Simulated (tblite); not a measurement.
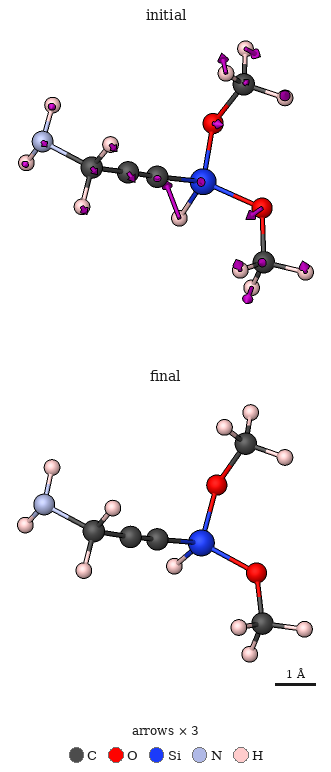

The structure of C5H11NO2Si before (top) and after (bottom) a relaxation, at one scale. The purple arrows give the displacements, 3 times their true length.

The picture is a ball-and-stick view, seen from a free direction.

The calculation used GFN2-xTB geometry optimisation, gas phase (tblite 0.8.0). 

Summarise the run.

Answer. Over 90 geometry steps the energy falls by 23.0 kJ/mol. An H atom moves most after the best rigid fit: 0.43 Å. By element the largest moves are H 0.43 Å, O 0.20 Å, C 0.11 Å, Si 0.10 Å, N 0.07 Å. Some distances before and after: O–Si 1.674 → 1.628 Å, O–Si 1.658 → 1.615 Å, H–Si 1.477 → 1.455 Å, C–O 1.417 → 1.396 Å. Bond angles that change, for instance: Si–O–C 118.8° → 130.0°, C–O–Si 118.3° → 127.9°, O–Si–H 106.3° → 114.2°. The run took 1.2 s on 1 thread of Intel(R) Xeon(R) Platinum 8259CL CPU @ 2.50GHz, with other jobs on the host.
